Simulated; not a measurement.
# CH3Cl3SZr: what the fields show

```yaml
atoms:
  - { symbol: C, position_ang: [0.0188, -0.9474, 1.2427] }
  - { symbol: Cl, position_ang: [-1.4674, -0.1472, -2.0671] }
  - { symbol: Cl, position_ang: [1.7384, 1.9553, -2.5147] }
  - { symbol: Cl, position_ang: [-0.6398, 2.6220, 0.4517] }
  - { symbol: S, position_ang: [1.5338, -0.5386, 0.2950] }
  - { symbol: Zr, position_ang: [0.2587, 1.0116, -0.9906] }
  - { symbol: H, position_ang: [-0.2014, -2.0155, 1.1173] }
  - { symbol: H, position_ang: [0.1866, -0.7098, 2.3012] }
  - { symbol: H, position_ang: [-0.8785, -0.3864, 0.9178] }
```

Geometry: PBE0-D4/def2-SVP; core potentials replace the inner electrons of Zr.

These are results of isolated molecule in a Gaussian basis; Kohn-Sham density functional theory, functional PBE0, not measurements.

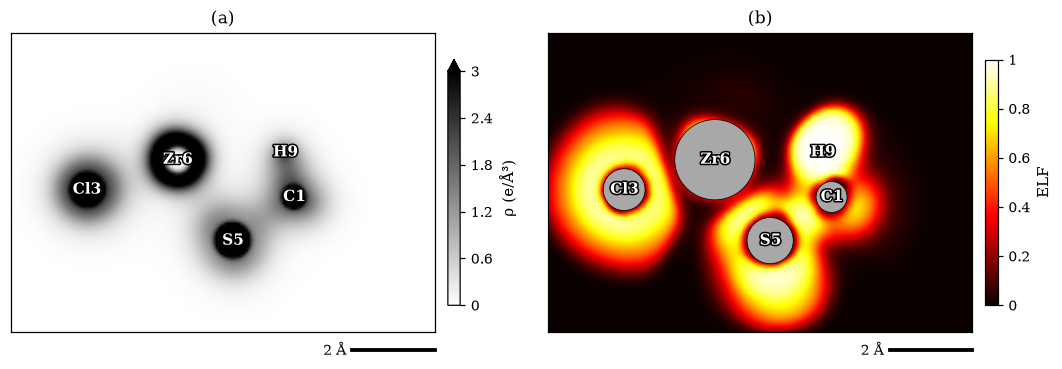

Figure 1. (a) electron density; (b) electron localisation function on the plane of atoms Cl3, Zr6 and H9. Grey discs cover the atomic cores in the ELF map.

> Describe what can be read from this map.

- The section cuts through C, Cl, S, Zr and H sites.
- Zr6···H9 (2.62 Å): the density falls to about 0.09 e/Å³ on the way; the ELF dips to about 0 between them.
- C–S (1.83 Å): the density is about 1.2 e/Å³ at the midpoint; the ELF peaks at about 0.90 between the atoms; a shared electron pair.
- Zr–Cl (2.32 Å): ρ at the midpoint is about 0.61 e/Å³; the ELF peaks at about 0.85 in the valence shell of Cl, 0.8 Å from its nucleus, and is about 0.35 at the midpoint.
- Zr–S (2.38 Å): ρ is about 0.64 e/Å³ halfway; the ELF peaks at about 0.85 in the valence shell of S, 0.9 Å from its nucleus, and is about 0.50 at the midpoint.
- C–Zr (2.98 Å): ρ at the midpoint is about 0.17 e/Å³; the ELF is about 0.15 at the midpoint.

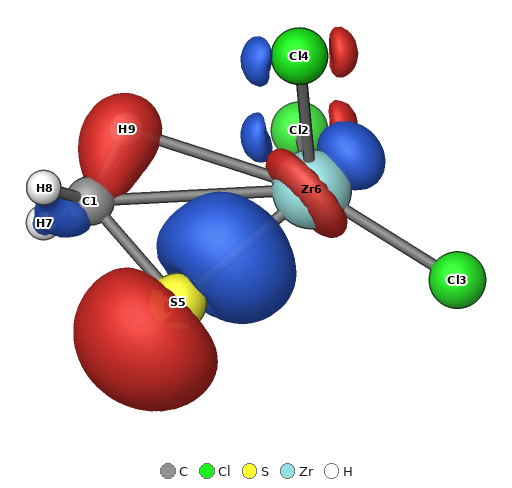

Figure 2. The HOMO−1 at ±0.15 Å⁻³ᐟ² (blue and red are the two phases), seen from one side.

> What is the character of this orbital?

Its weight (Hirshfeld) is mainly on S5 (about 60 %), Zr6 (about 15 %) and C1 (about 5 %). Its energy is −8.84 eV.

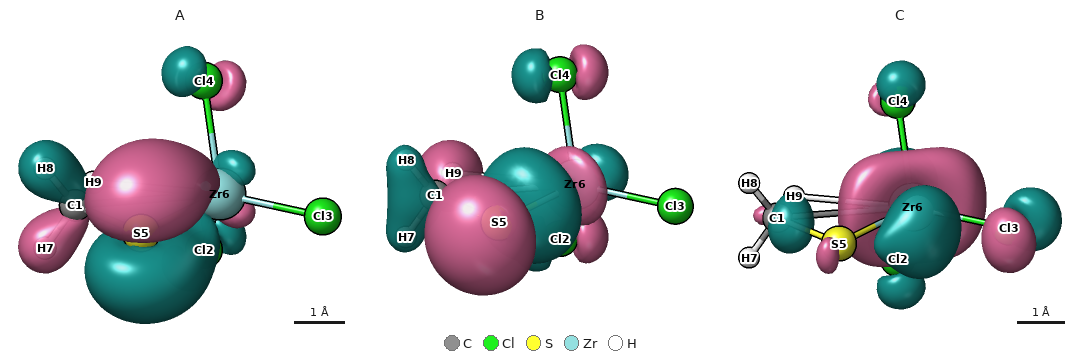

Figure 3. Three frontier orbitals at ±0.1 Å⁻³ᐟ² (teal and pink are the two phases), in no order.

> Order the three orbitals by energy and name them.

B is the HOMO−1 (−8.84 eV). Its weight (Hirshfeld) is mainly on S5 (about 60 %), Zr6 (about 15 %) and C1 (about 5 %). A is the HOMO (−7.92 eV). By Hirshfeld shares it lies mainly on S5 (about 70 %) and Zr6 (about 10 %); largely a lone pair of S5. C is the LUMO (−2.69 eV). Its weight (Hirshfeld) is mainly on Zr6 (about 65 %), Cl3 (about 10 %) and S5 (about 5 %).

> What is the HOMO–LUMO gap?

5.23 eV between the orbital energies.

A run of the calculation behind this (9 atoms in its input) took 11 s on 2 threads of Arm Neoverse V2. Command: `dft run input.yaml --threads 2 --pin off --max-ram 6090MiB --events-out events.jsonl --progress --plain --runs-dir runs`. The host was shared, so the time is rough. The program was a development build.
